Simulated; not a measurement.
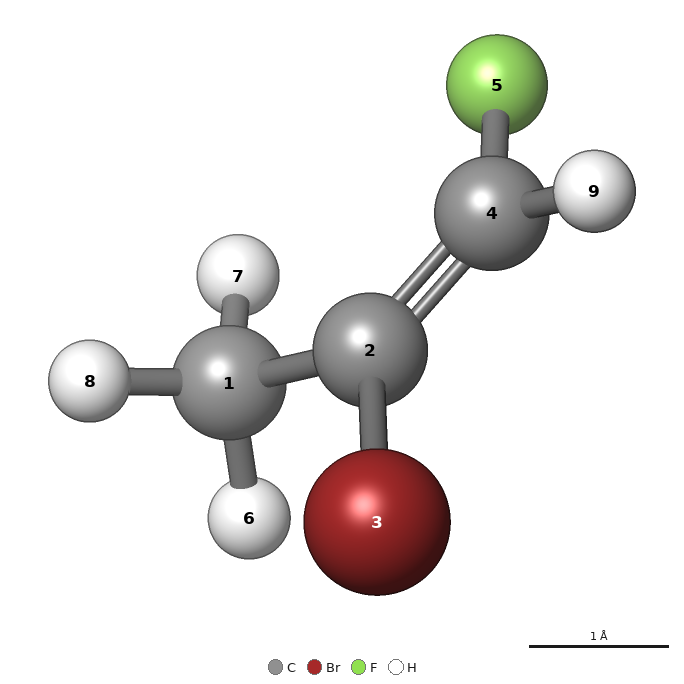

Atoms carry their numbers in the input. Computed geometry: PBE0-D4/def2-TZVP optimisation. No frequency run is at hand to confirm it as a minimum.

What are the angles C2–C1–H7, C2–C1–H6, C1–C2–Br3, C1–C2–C4, Br3–C2–C4, C2–C4–F5, C2–C4–H9, F5–C4–H9?

```tsv
angle	degrees
C2–C1–H7	110.1
C2–C1–H6	110.7
C1–C2–Br3	116.6
C1–C2–C4	126.5
Br3–C2–C4	116.9
C2–C4–F5	120.9
C2–C4–H9	125.7
F5–C4–H9	113.4
```

A run of the PBE0-D4/def2-TZVP relaxation behind this (9 atoms in its input) took 24 s of wall time on 4 threads of Arm Neoverse V1. The host was shared, so the time is rough. The program was a development build.
